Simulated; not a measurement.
The electronic bands computed for GaAs wire along [110], 6 atoms a period, H-terminated.

Computed with an electronic-structure code: DFT PBE, plane waves, PAW; bands of a perfect wire. Run with cutoff 420 eV, 1×1×20 k-mesh, Fermi-Dirac occupations, smearing width 0.05 eV, PAW set soft 2. The program's warnings: xc potential rough in thin density.

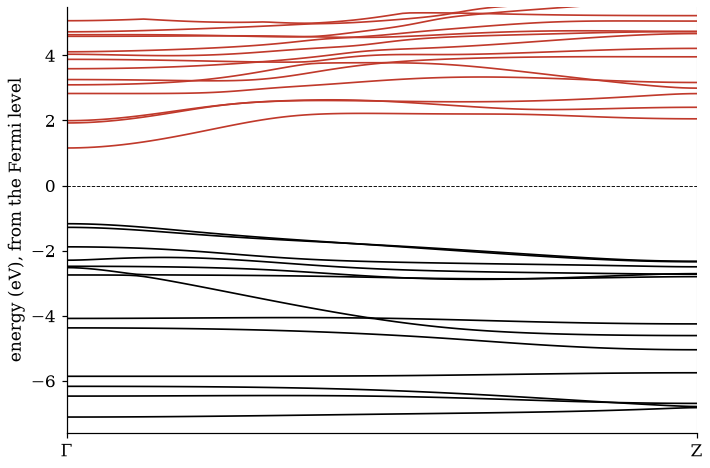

Electronic bands along the path; lines of filled and empty bands in two colours.

**Question.** What does this show?

The 92 valence electrons fill 46 bands exactly, which allows a gap. The path shows a direct gap of 2.33 eV (valence top at Γ, conduction bottom at Γ).

The run (SCF, bands and DOS, PBE, Ga3As3H8, 14 atoms, k-mesh 1×1×20, cutoff 420 eV) took 47 s on 4 threads of Intel Xeon Platinum 8259CL at 2.50GHz (Skylake/Cascade Lake), shared host.

[Hosts, paths, dates, database ids (printed as entryN), source tags and the programs' standing remarks are cut or masked in the printed files.]
